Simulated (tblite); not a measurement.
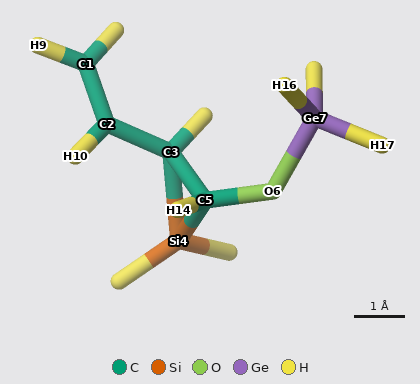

**Figure 1.** The structure as given in the input (stick view, seen at a tilt; atoms are numbered from 1 in the order of the input). Sticks mark near contacts.

**Frequency calculation of C₄H₁₀GeOSi**

The run: frequency calculation of C₄H₁₀GeOSi. Method and program: GFN2-xTB harmonic vibrations, gas phase (tblite 0.8.0).

It belongs to a series of runs on one base structure; here: H on C replaced by vinyl.

**Input file**
```
{"job": {"kind": "ir", "xc": "GFN2-xTB", "basis": "xTB"}, "charge": 0, "multiplicity": 1}
C     -1.252407     2.323041     0.786442
C     -1.159152     1.007598     0.919704
C     -0.673831     0.098956    -0.116457
Si    -1.561950    -1.541799    -0.516678
C      0.087991    -1.162887     0.317513
O      1.271476    -1.478131    -0.352701
Ge     2.620908    -0.427463    -0.717782
H     -0.956345     2.820781    -0.122534
H     -1.627289     2.950608     1.575959
H     -1.466097     0.535429     1.845411
H     -0.214809     0.607678    -0.960894
H     -1.529867    -1.977941    -1.897526
H     -2.679828    -1.909823     0.331272
H      0.189930    -1.271698     1.396372
H      2.236493     0.628351    -1.719796
H      3.151313     0.236206     0.523311
H      3.556466    -1.426876    -1.301526
```

The first line tells a small driver script what to run in tblite; the rest is the geometry in Å.

Launched with:
```bash
OMP_NUM_THREADS=1 python <driver script> task.json out
```

**What the program printed**
```
mode    cm-1     km/mol
  1     -39.9      1.18
  2      51.8      0.30
  3     100.1      0.29
  4     123.8      1.38
  5     176.4      1.27
  6     226.2      1.15
  7     234.5      1.50
  8     354.1      0.93
  9     414.3      4.78
 10     443.4     16.27
 11     467.6     26.96
 12     505.3    143.56
 13     542.9    138.65
 14     563.6     93.61
 15     602.1     13.71
 16     610.5    107.73
 17     705.7    114.37
 18     725.2     16.93
 19     734.2    335.79
 20     759.6    103.32
 21     795.8    169.56
 22     831.8    158.20
 23     860.5      5.47
 24     891.3     78.24
 25     963.8     20.19
 26     991.5     30.20
 27    1016.7      6.86
 28    1062.3     65.27
 29    1122.8     39.00
 30    1176.8     67.28
 31    1220.0      4.28
 32    1292.2      7.91
 33    1315.3     25.48
 34    1418.8     15.22
 35    1684.9     48.12
 36    1914.8    102.64
 37    1972.6    519.16
 38    2093.0    378.81
 39    2370.7    157.88
 40    2395.7    360.81
 41    2931.4     42.66
 42    2989.6     38.95
 43    3039.5     49.13
 44    3098.9     23.71
 45    3128.4     53.60
```

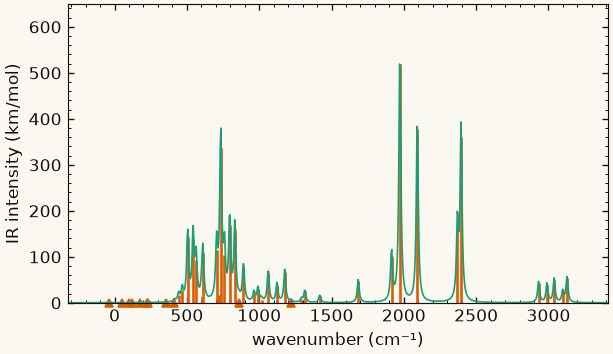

**Figure 2.** Harmonic infrared spectrum, unscaled: sticks (degenerate modes added up, dark ones marked on the axis) with a Lorentzian envelope of 16 cm⁻¹ full width, scaled to the tallest stick; imaginary modes are drawn at negative wavenumbers. 45 modes from 40i to 3128 cm⁻¹, 1 imaginary beyond 8i (40i cm⁻¹): not a clean minimum; so soft a mode can be a shallow saddle, an incomplete relaxation or noise of the force constants. The strongest line is at 1973 cm⁻¹ (519 km/mol).

**Summary**

```json
{"quantity": "outcome", "value": "converged"}
{"quantity": "total energy", "value": "−579.9619 eV"}
{"quantity": "zero-point energy", "value": "72.7940 kcal/mol"}
{"quantity": "hardware", "value": "1 CPU thread, shared host"}
{"quantity": "wall time", "value": "1.1 s"}
{"quantity": "peak memory", "value": "0.18 GiB"}
```

Hardware used: one thread of Arm Neoverse N1. The machine was shared with other jobs.
